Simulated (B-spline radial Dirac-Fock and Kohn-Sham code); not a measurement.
Neutral Ac. Computed with a radial B-spline solver: a Dirac–Hartree–Slater potential; 1 + βP₂(cos θ) + (δ + γ cos²θ) sin θ cos φ with E1 and E1–E2 terms. Open shells are averaged over j.

What should this plot look like? Angular distribution of photoelectrons from N1 (4s) in the plane of the polarisation E (up) and the photon direction k (right), relative to an isotropic one.

At 1.89 keV, β = 1.672, γ = 0.893 and δ = 0.003. At 2.98 keV, β = 1.771, γ = 0.687 and δ = −0.001. At 7.01 keV, β = 1.852, γ = 0.089 and δ = −0.005. At 7.01 keV the emission 45° forward of E is 1.0 times that 45° backward, and the lobe peaks 1.0° from E towards k.

Here it is:

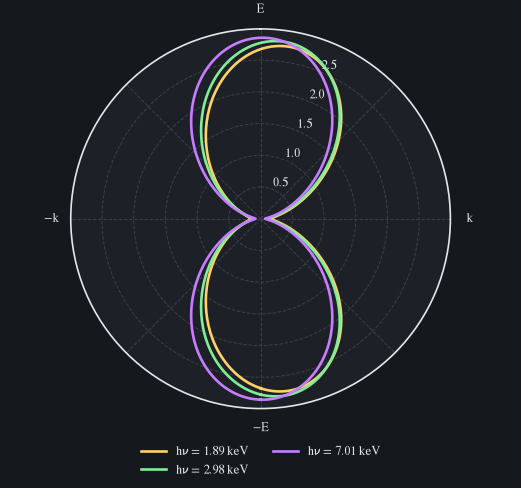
